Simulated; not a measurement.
**C4H8OSi (SMILES CC1=C(C[SiH3])O1): density, localisation and related maps**

Input file:

```
crystal:
  periodic: [false, false, false]
  atoms:
    - { symbol: C, position_ang: [-2.0878, 1.4604, -0.3338] }
    - { symbol: C, position_ang: [-1.1511, 0.758, 0.3831] }
    - { symbol: C, position_ang: [-0.1811, 0.038, 0.7345] }
    - { symbol: C, position_ang: [1.1039, -0.7817, 0.8293] }
    - { symbol: Si, position_ang: [1.8151, -1.2256, -0.8179] }
    - { symbol: O, position_ang: [-0.9749, 0.5565, 1.7317] }
    - { symbol: H, position_ang: [-1.9192, 1.4543, -1.4176] }
    - { symbol: H, position_ang: [-3.1002, 1.1261, -0.1667] }
    - { symbol: H, position_ang: [-2.1223, 2.5762, -0.0106] }
    - { symbol: H, position_ang: [0.7768, -1.7233, 1.3729] }
    - { symbol: H, position_ang: [1.7673, -0.288, 1.4767] }
    - { symbol: H, position_ang: [2.2611, 0.0179, -1.5026] }
    - { symbol: H, position_ang: [2.9624, -2.0444, -0.602] }
    - { symbol: H, position_ang: [0.837, -1.9536, -1.6481] }
basis:
  gaussian: { orbitals: def2-SVP }
hamiltonian:
  xc: hf
relax:
  f_tol: 0.015
  max_steps: 40
output:
  orbitals: {}
```

Launched as:

```sh
dft run input.yaml --threads 2 --pin off --max-ram 3072MiB --backend cpu --events-out ev --progress --plain --runs-dir out
```

The fields are those of the relaxed geometry.

The calculation used RHF/def2-SVP.

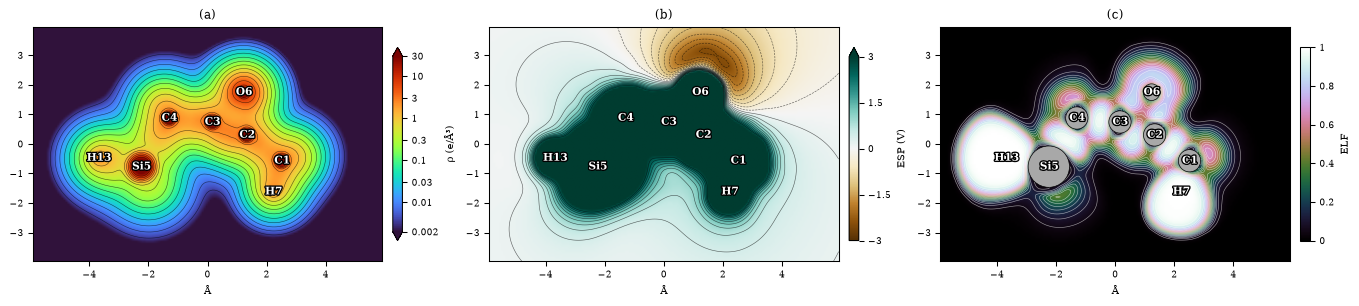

Figure 1. (a) total electron density; (b) molecular electrostatic potential; (c) ELF on the plane of atoms C4, Si5 and H13. Grey discs cover the atomic cores in the ELF map.

Read the bonding off the picture.

- Atoms in the plane: C, Si, O and H.
- C–C (1.25 Å): ρ at the midpoint is about 2.5 e/Å³; the ELF peaks at about 0.85 between the atoms: a short, multiple covalent bond.
- C–O (1.45 Å): ρ at the midpoint is about 1.8 e/Å³; the ELF peaks at about 0.80 between the atoms (a shared but strongly polarised pair).
- C–Si (1.90 Å): ρ is about 0.96 e/Å³ halfway; the ELF peaks at about 1 between the atoms: localised, covalent bonding.
- C–H (1.09 Å): ρ at the midpoint is about 2 e/Å³; the ELF climbs to about 1 towards the hydrogen, as it does in any bond to H; an ordinary covalent bond to hydrogen.
- Si–H (1.48 Å): the density is about 0.77 e/Å³ at the midpoint; the ELF climbs to about 1 towards the hydrogen.
- The ELF also peaks beside O6, away from the bonds: lone-pair regions.
- In this plane, outside the dense part of the molecule, the potential is most negative (−2.5 V) near O6.

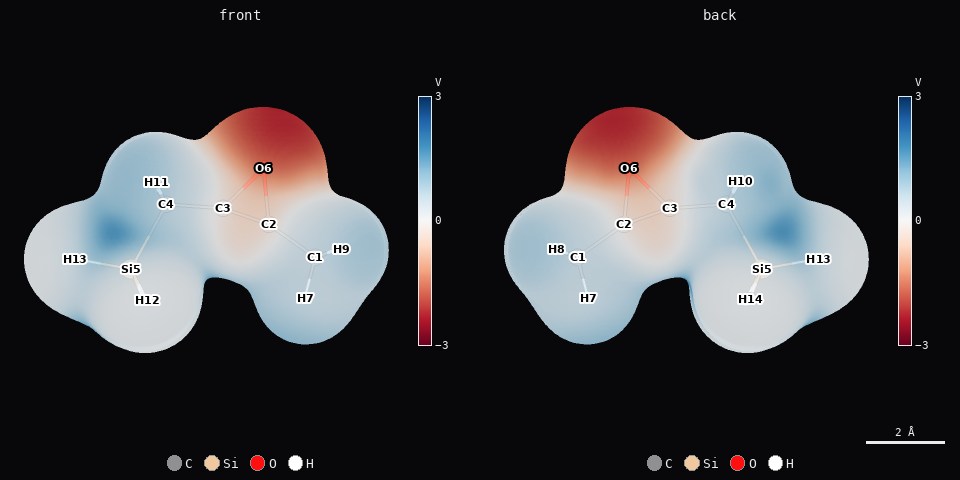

Figure 2. The electrostatic potential painted on the density surface at 0.002 e/bohr³, seen from the front and from behind; red is negative and blue positive.

Which sites attract a positive test charge, and which a negative one?

A positive charge is drawn to the negative regions and a negative charge to the positive ones. The most negative region (about −2.3 V) lies over O6, the most positive (about +1.6 V) over Si5. O6 is a likely acceptor of a hydrogen bond.

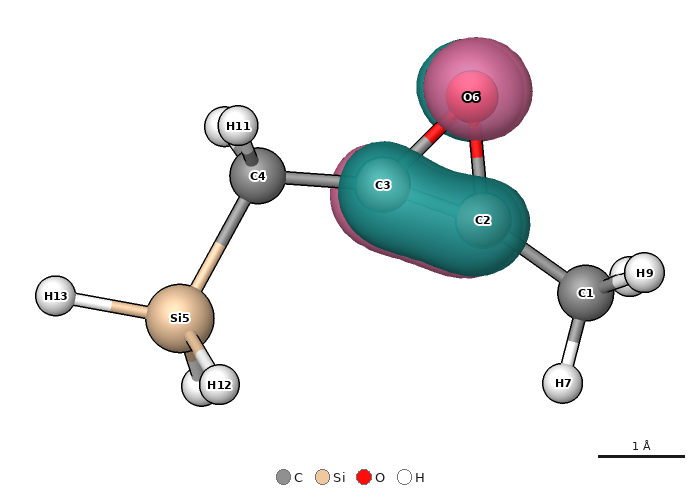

Figure 3. The HOMO at ±0.2 Å⁻³ᐟ² (teal and pink are the two phases), seen across its widest extent.

What is the character of this orbital?

By Hirshfeld shares it lies mainly on O6 (about 35 %), C3 (about 25 %) and C2 (about 25 %); π-antibonding (π*) across O6–C3. Its energy is −8.31 eV.

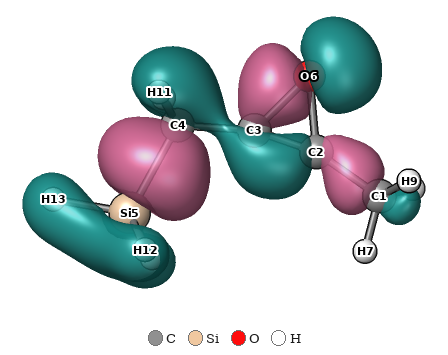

Figure 4. The HOMO−1 at ±0.08 Å⁻³ᐟ² (teal and pink are the two phases), seen across its widest extent.

Where does this orbital lie, and at what energy?

It lies mainly on O6 (about 25 %), C4 (about 25 %), Si5 (about 20 %) and C3 (about 10 %). Its energy is −12.14 eV.

Cost: the run behind this (14 atoms in its input) took 24 s on 2 threads of Intel Xeon Platinum 8375C (Ice Lake), with a peak memory of 0.31 GiB. The host was shared with other jobs. The program was a development build.
